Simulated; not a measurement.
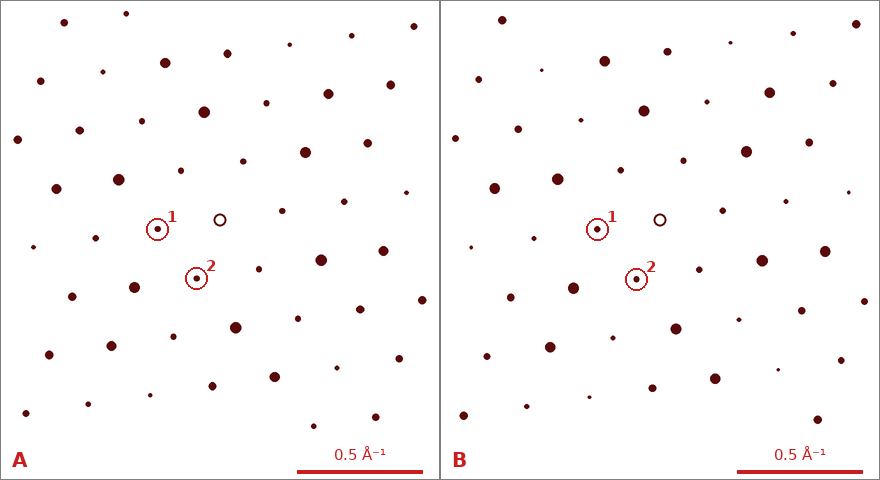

Kinematic electron diffraction patterns (120 kV, B = 0.5 Å², same scale) along [111] of the run's own cell, for the start and the end of one relaxation of HfBr with the program, DFT PBE, scalar-relativistic, plane waves, PAW. k mesh 8×8×8. The start is a generated model structure, and the relaxation ends in the nearest stationary point of its symmetry, not necessarily the ground state. Spot 1 is -1 0 1 and spot 2 is 0 -1 1 in both.

Start structure:

```
Hf Br
1.0
     5.55751    0.00000    0.00000
     0.00000    5.55751    0.00000
     0.00000    0.00000    5.55751
Hf Br
4 4
Direct
  0.15466 0.15466 0.15466
  0.34534 0.84534 0.65466
  0.65466 0.34534 0.84534
  0.84534 0.65466 0.34534
  0.87472 0.87472 0.87472
  0.62528 0.12528 0.37472
  0.37472 0.62528 0.12528
  0.12528 0.37472 0.62528
```

> Which pattern belongs to the start structure, and which to the relaxed one?

B is the start: its cell gives d(1) = 3.930 Å, d(2) = 3.930 Å and an angle of 60.0°. A is the relaxed structure, with d(1) = 3.975 Å (+1.1 %), d(2) = 3.975 Å (+1.1 %) and 60.0°.

> Name reflections whose intensity changes strongly on relaxation.

2 -2 0 goes from 2.3 to 8.2 % of the strongest spot.

> Summarise the relaxation behind the change.

The volume changed by +3.5 % to 22.20 Å³ an atom; with the mean shift removed, the atoms moved by up to 0.17 Å relative to the cell; the space group stayed P2_13 (No. 198); the free energy fell by 6 meV an atom. Relaxed cell: a = 5.621 Å, b = 5.621 Å, c = 5.621 Å, α = 90.00°, β = 90.00°, γ = 90.00°.

Timing: the PBE cell relaxation behind this (8 atoms in its input) took 9.1 min of wall time on one thread of Arm Neoverse V2, with a peak memory of 0.7 GiB. Launch command: `dft run input.yaml --threads 1 --pin off --max-ram 2560MiB --backend cpu --events-out ev --progress --plain --runs-dir out`. The host was shared, so the time is rough. The program was a development build.
